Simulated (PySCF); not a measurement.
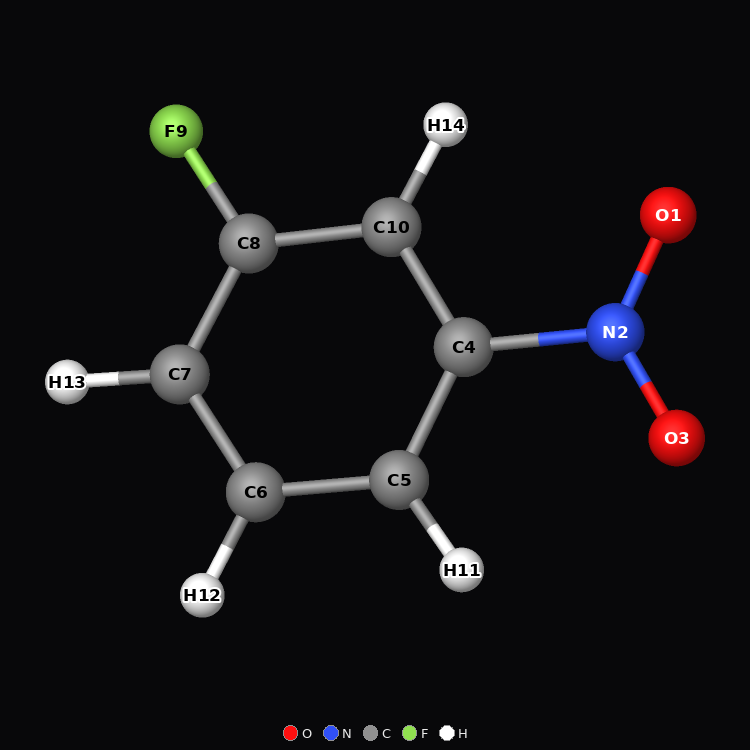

Atoms carry their numbers in the input. Computed geometry: PBE0-D3(BJ)/def2-SVP optimisation. No frequency run is at hand to confirm it as a minimum.

Q: What is the geometry at C10?

A: C10 has 3 neighbours (C4 at 1.39, C8 at 1.39, H14 at 1.09 Å); the arrangement is trigonal planar.

Q: How are the neighbours of atom 5 arranged?

A: C5 has 3 neighbours (C4 at 1.39, C6 at 1.39, H11 at 1.09 Å); the arrangement is trigonal planar.

Q: How are the neighbours of atom 7 arranged?

A: C7 has 3 neighbours (C6 at 1.39, C8 at 1.39, H13 at 1.09 Å); the arrangement is trigonal planar.

Q: Describe the coordination of atom 2.

A: N2 has 3 neighbours (O1 at 1.21, O3 at 1.21, C4 at 1.47 Å); the arrangement is trigonal planar.

Q: What is the dihedral angle C5–C4–C10–C8?

A: 0° in size, that is syn (eclipsed).

Time and hardware: the PBE0-D3(BJ)/def2-SVP geometry optimisation behind this (14 atoms in its input) took 3.1 min of wall time on one thread of Intel Xeon Platinum 8259CL, with a peak memory of 0.64 GiB. The host was shared, so the time is rough.
